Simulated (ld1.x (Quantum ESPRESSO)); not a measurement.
**Ga: generating and testing a TM potential**

Aim: build the potential from the settings below, then test how well it stands in for the atom: other configurations, scattering, ghost states and the plane-wave cutoff that it needs.

Program: ld1.x (Quantum ESPRESSO) 7.5. Reference atom: LDA (PW92), scalar-relativistic, spherical and spin-unpolarised. All values are calculated.

## 1. Settings

Typed settings, in words:

```json
{"element": "gallium (Ga, Z = 31)", "type": "norm-conserving Troullier–Martins (Kleinman–Bylander form)", "frozen core": "[Ar]", "valence charge": "13", "reference configuration": "3d10 4s2 4p1", "partial waves": "4p (bound): rc 2.80 bohr; 3d (bound): rc 0.70 bohr; 4s (bound): rc 1.70 bohr", "local potential": "the s channel", "core correction": "Bessel-smoothed model core inside 0.70 bohr"}
```

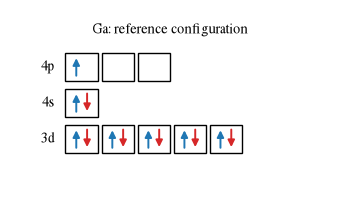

The outer shells as boxes. The arrows follow Hund's rule for the drawing; the calculation itself is spin-unpolarised.

## 2. The generation run

Ga.in reads:

```
 &input
   title='Ga', zed=31., rel=1, dft='PW', iswitch=3,
   config='[Ar] 3d10 4s2 4p1',
   nld=3, rlderiv=3.05, eminld=-3.0, emaxld=5.0, deld=0.02
 /
 &inputp
   pseudotype=2, tm=.true., lloc=0,
   nlcc=.true., new_core_ps=.true., rcore=0.70,
   file_pseudopw='Ga.UPF', file_wfcaegen='ae.wfc', file_wfcncgen='nc.wfc', file_beta='beta', file_chi='chi'
 /
3
4P  2  1   1.00   0.00  2.80  2.80  0.0
3D  3  2  10.00   0.00  0.70  0.70  0.0
4S  1  0   2.00   0.00  1.70  1.70  0.0
 &test
   configts(1)='3d10 4s2 4p1'
 /
```

Launch:

```sh
$ ld1.x < Ga.in > Ga.out
```

The output, Ga.out (without the banner and most projector matrices):

```text
     Program LD1 v.7.5
     --------------------------- All-electron run ----------------------------

     Ga
     scalar relativistic calculation

     atomic number is 31.00
     dft =PW   lsd =0 sic =0 latt =0  beta=0.20 tr2=1.0E-14
     Exchange-correlation= PW
                           (   1   4   0   0   0   0   0)
     mesh =1205 r(mesh) = 101.09016 a.u. xmin = -7.00 dx = 0.01250
     1 Ry =  13.60569312 eV, c = 137.03599908

     n l     nl                  e(Ry)          e(Ha)          e(eV)
     1 0     1S 1( 2.00)      -750.4709      -375.2355    -10210.6771
     2 0     2S 1( 2.00)       -92.6127       -46.3063     -1260.0596
     2 1     2P 1( 6.00)       -80.7168       -40.3584     -1098.2081
     3 0     3S 1( 2.00)       -10.8363        -5.4181      -147.4352
     3 1     3P 1( 6.00)        -7.2513        -3.6257       -98.6593
     3 2     3D 1(10.00)        -1.4264        -0.7132       -19.4071
     4 0     4S 1( 2.00)        -0.6740        -0.3370        -9.1703
     4 1     4P 1( 1.00)        -0.2009        -0.1004        -2.7331

     final scf error:  1.6E-15 reached in  29 iterations

     Etot =   -3882.243583 Ry,   -1941.121791 Ha,  -52820.614817 eV

     Ekin =    3946.704062 Ry,    1973.352031 Ha,   53697.644309 eV
     Encl =   -9361.625946 Ry,   -4680.812973 Ha, -127371.409759 eV
     Eh   =    1677.888875 Ry,     838.944438 Ha,   22828.841128 eV
     Exc  =    -145.210573 Ry,     -72.605287 Ha,   -1975.690495 eV

     normalization and overlap integrals

     s(1S/1S) =  1.000000  <r> =   0.0487  <r2> =    0.0032  r(max) =   0.0319
     s(2S/2S) =  1.000000  <r> =   0.2182  <r2> =    0.0562  r(max) =   0.1833
     s(2P/2P) =  1.000000  <r> =   0.1909  <r2> =    0.0447  r(max) =   0.1464
     s(3S/3S) =  1.000000  <r> =   0.6531  <r2> =    0.4929  r(max) =   0.5647
     s(3P/3P) =  1.000000  <r> =   0.6800  <r2> =    0.5460  r(max) =   0.5647
     s(3D/3D) =  1.000000  <r> =   0.8111  <r2> =    0.8645  r(max) =   0.5305
     s(4S/4S) =  1.000000  <r> =   2.3302  <r2> =    6.3244  r(max) =   1.8748
     s(4P/4P) =  1.000000  <r> =   3.3751  <r2> =   13.7520  r(max) =   2.5307

     ------------------------ End of All-electron run ------------------------

     --------------------- Generating NC pseudopotential ---------------------

      Generating local pot.: lloc=0, matching radius rcloc =   1.7000

      Computing core charge for nlcc:

       r > 0.71 : true rho core
      Core charge pseudized with two Bessel functions
      Integrated core pseudo-charge :  10.27

      Wfc   4P  rcut= 2.832  Using Troullier-Martins method

      Wfc   3D  rcut= 0.698  Using Troullier-Martins method

     ------------------- End of pseudopotential generation -------------------

     [... the all-electron block is printed once more ...]


     Computing logarithmic derivative in   3.03370
     Computing logarithmic derivative in   3.03370
     Computing the partial wave expansion
       no projector for channel:   0
     R is outside the sphere for l=    1 j= 0.00
     R is outside the sphere for l=    2 j= 0.00

     ---------------------- Testing the pseudopotential ----------------------

     Ga
     scalar relativistic calculation

     atomic number is 31.00   valence charge is 13.00
     dft =PW   lsd =0 sic =0 latt =0  beta=0.20 tr2=1.0E-14
     mesh =1205 r(mesh) = 101.09016 xmin = -7.00 dx = 0.01250

     n l     nl             e AE (Ry)        e PS (Ry)    De AE-PS (Ry)
     3 2     3D   1(10.00)       -1.42640       -1.42631       -0.00008
     1 0     4S   1( 2.00)       -0.67400       -0.67400        0.00000
     2 1     4P   1( 1.00)       -0.20088       -0.20088        0.00000

     eps = 8.3E-15  iter = 28

     Etot =   -3882.243583 Ry,   -1941.121791 Ha,  -52820.614817 eV
     Etotps =  -181.784427 Ry,     -90.892213 Ha,   -2473.303127 eV

     Ekin =     245.454119 Ry,     122.727059 Ha,    3339.573413 eV
     Encl =    -233.081099 Ry,    -116.540550 Ha,   -3171.229907 eV
     Ehrt =     144.641449 Ry,      72.320724 Ha,    1967.947162 eV
     Ecxc =     -54.649966 Ry,     -27.324983 Ha,    -743.550668 eV
     (Ecc =     -24.515421 Ry,     -12.257711 Ha,    -333.549296 eV)
     Epseu=    -284.148929 Ry,    -142.074464 Ha,   -3866.043128 eV

     ---------------------- End of pseudopotential test ----------------------
```

Run time: 4 s. Hardware: 1 thread of Neoverse-V1, shared host. (Generation and the later configuration tests together.)

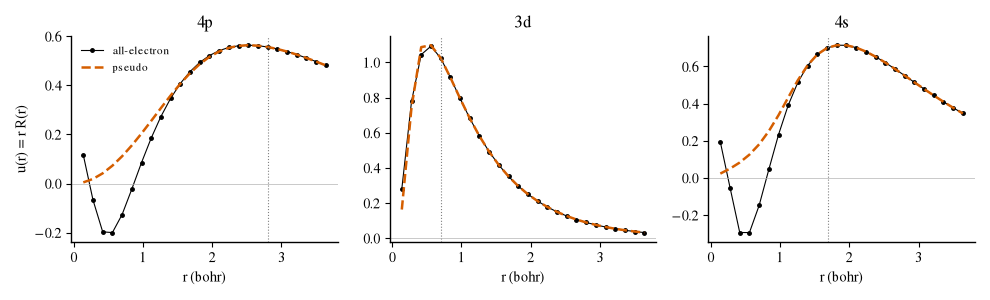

Bound waves of the atom and their pseudo partners (4p, 3d, 4s), with the matching radii dotted. The curves join 26 sampled radii, too few to resolve the innermost nodes.

(Part 1 of 2 ends here.)
